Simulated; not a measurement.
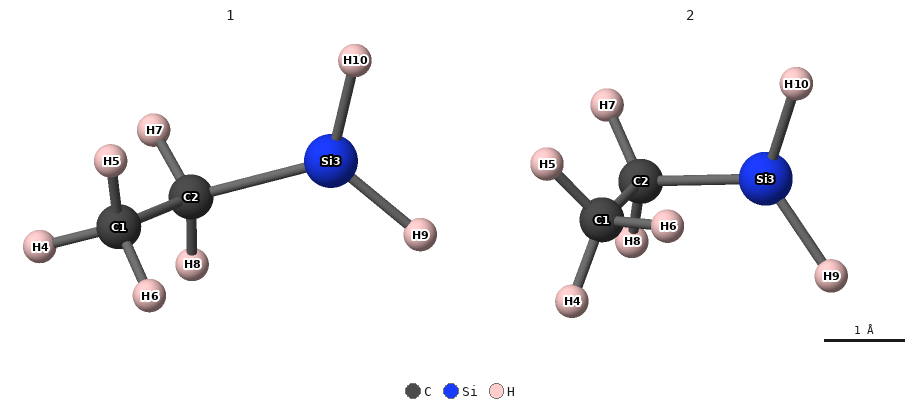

Two geometries of C₂H₇Si (charge +1), drawn at one scale. One is the start of a relaxation, the other its converged end. A ball-and-stick model, seen from a free direction.

Theory: RKS PBE0-D4/def2-TZVP. Settings: force threshold 0.005 eV/Å; at most 200 steps.

### Which one is relaxed?

Structure 2 is the relaxed one. H4 moves most after the best rigid fit: 1.17 Å. By element the largest moves are H 1.17 Å, Si 0.40 Å, C 0.37 Å. Near-neighbour distances that change, for instance: Si3–H6 3.085 → 1.898 Å, C1–Si3 2.867 → 2.175 Å, C2–Si3 1.879 → 1.801 Å, C1–H6 1.086 → 1.156 Å. Bond angles that change, for instance: C1–C2–Si3 113.3° → 80.4°, H5–C1–H6 108.6° → 101.0°, H4–C1–H6 108.0° → 101.0°. Among other motions, torsion angles change about C1–C2 by about 60°. Over 18 accepted moves (19 points after the start) the energy falls by 7.69 kcal/mol. The largest force component goes from 1.2 to 0.00085 eV/Å. The line search rejected the trial step at point 18 of the run, counted from 0. Cost: 48 s on 2 threads of Arm Neoverse V1, with other jobs on the host.
